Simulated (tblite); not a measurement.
```xyz
30
charge 0, multiplicity 1
C    -4.0506    1.1049    0.6803
Si   -3.2705   -0.5808    0.2632
C    -3.9085   -1.1656   -1.4300
C    -1.3837   -0.4228    0.2304
C    -0.7139    0.2872    1.2244
C     0.6612    0.4060    1.2203
C     1.4371   -0.1776    0.2214
Si    3.3212    0.0017    0.2505
C     3.7765    1.8363    0.4801
C     4.0796   -0.6335   -1.3731
C     0.7693   -0.8942   -0.7670
C    -0.6076   -1.0144   -0.7621
H    -3.7553    1.4446    1.6681
H    -5.1347    1.0437    0.6679
H    -3.7552    1.8705   -0.0319
H    -3.6526   -1.5615    1.2998
H    -3.5826   -0.5069   -2.2302
H    -3.5564   -2.1661   -1.6608
H    -4.9936   -1.1913   -1.4480
H    -1.2845    0.7556    2.0143
H     1.1493    0.9634    2.0079
H     3.8521   -0.7814    1.3847
H     3.3921    2.2247    1.4183
H     3.3693    2.4509   -0.3184
H     4.8537    1.9749    0.4862
H     3.6710   -0.1146   -2.2359
H     5.1550   -0.4846   -1.3804
H     3.8980   -1.6952   -1.5082
H     1.3372   -1.3655   -1.5568
H    -1.0909   -1.5798   -1.5464
```

What structure does this define?

Formula C10H18Si2. SMILES: `C[SiH](C)c1ccc([SiH](C)C)cc1`. Independent rings (smallest set): 1 of 6 members, 1 of them aromatic. Among its groups: Si–H bond. Coordination: 4 C tetrahedral; 2 Si tetrahedral; 6 C trigonal planar.

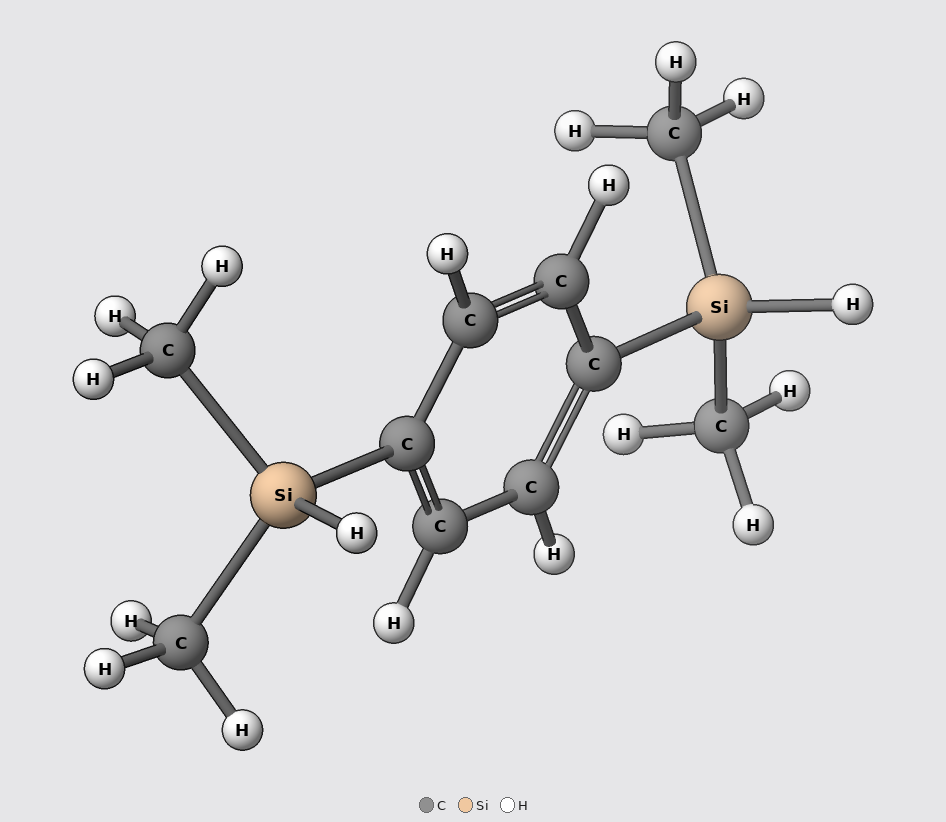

Source: calculation with tblite.

The GFN2-xTB harmonic vibrations run behind this (30 atoms in its input) needed 2.2 s of wall time on one thread of Arm Neoverse V2, with a peak memory of 0.18 GiB. The host was shared with other jobs, which can slow a run.
